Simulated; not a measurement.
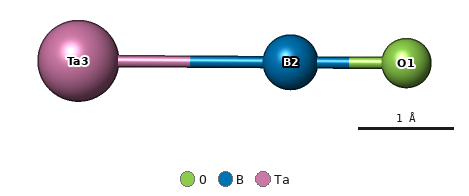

Fig. 1: The structure as given in the input (ball-and-stick view, seen on its broad side; atoms are numbered from 1 in the order of the input). Sticks mark near contacts. Bond lengths as drawn: B–O 1.23 Å and B–Ta 2.25 Å.

# TaBO (charge −1): single-point calculation

- system: TaBO, charge −1, multiplicity 4
- method: UKS wB97M-V/def2-TZVPPD

The geometry comes from this level: PBE0-D4/def2-TZVPPD.

**Input**
```yaml
crystal:
  periodic: [false, false, false]
  atoms:
    - { symbol: O, position_ang: [0.0, 0.0, -1.57127984] }
    - { symbol: B, position_ang: [0.0, 0.0, -0.34038439] }
    - { symbol: Ta, position_ang: [0.0, 0.0, 1.91166423] }
magnetization:
  spin_polarized: true
  initial_magnetization: 3
total_charge: -1
basis:
  gaussian: { orbitals: def2-TZVPPD.json }
hamiltonian:
  xc: { name: wB97M-V }
```

Launch command:
```bash
dft run input.yaml --threads 4 --pin off --max-ram 10240MiB --backend cpu --events-out ev --progress --plain --runs-dir out
```

**What the program printed**
```
Engine: dft, x86_64-unknown-linux-gnu
Functional definition: wB97M-V
  parameter omega = 0.3/bohr
  parameter cx = 0.15
  parameter cx01 = 1.007
  parameter cx10 = 0.259
  parameter css00 = 0.443
  parameter css04 = -1.437
  parameter css10 = -4.535
  parameter css20 = -3.390
  parameter css43 = 4.278
  parameter cos00 = 1.000
  parameter cos10 = 1.358
  parameter cos20 = 2.924
  parameter cos21 = -8.812
  parameter cos60 = -1.390
  parameter cos61 = 9.142
  parameter b = 6.0
  parameter c = 0.01
  gx(w, u) = 1 - cx + cx01*u + cx10*w
  gss(w, u) = css00 + css04*u^4 + css10*w + css20*w^2 + css43*w^4*u^3
  gos(w, u) = cos00 + cos10*w + (cos20 + cos21*u)*w^2 + (cos60 + cos61*u)*w^6
  exchange = spin_sum(e_x_unif_sr(omega)*gx(b97_w, b97_u_x)) + cx*exact_x_sr(omega) + exact_x_lr(omega)
  correlation = spin_sum(e_c_pw_mod_same_spin*gss(b97_w, b97_u_same))
      + integral(e_c_pw_mod_opposite_spin*gos(b97_w_opposite, b97_u_opposite)) + vv10(b, c)
735 factors; their error is unknown
199 factors; integrals over basis functions are off by at most 1.1e-4 eV
mean field evaluation 1: about -4270.1906 eV, gradient 9.9e0 eV
mean field evaluation 2: about -4270.6556 eV, gradient 1.1e1 eV
mean field evaluation 4: about -4271.2175 eV, gradient 1.5e0 eV
mean field evaluation 8: about -4271.2542 eV, gradient 8.8e-2 eV
mean field evaluation 16: about -4271.2622 eV, gradient 6.4e-3 eV
mean field evaluation 32: about -4271.2622 eV, gradient 2.5e-5 eV
mean field -4271.26219717 eV, -156.9659905803 hartree, gradient 2.5e-5 eV, S^2 3.791286; 3 other end points of the search recorded, 0 dependent functions left out
reference -4271.26223724 eV, -156.9659920529 hartree; 15, 12 occupied and 121, 124 virtual orbitals, 735 factors
Total energy: -4271.26223724 eV, -156.9659920529 hartree
```

**Key numbers**

```tsv
quantity	value
outcome	converged
total energy	−4271.2622 eV
⟨S²⟩	3.791
SCF solution under orbital rotations	stable
hardware	4 threads of AMD EPYC (Zen 4), 64 GiB of memory available, shared host
wall time	13 s (CPU time 50 s)
peak memory	0.56 GiB
```
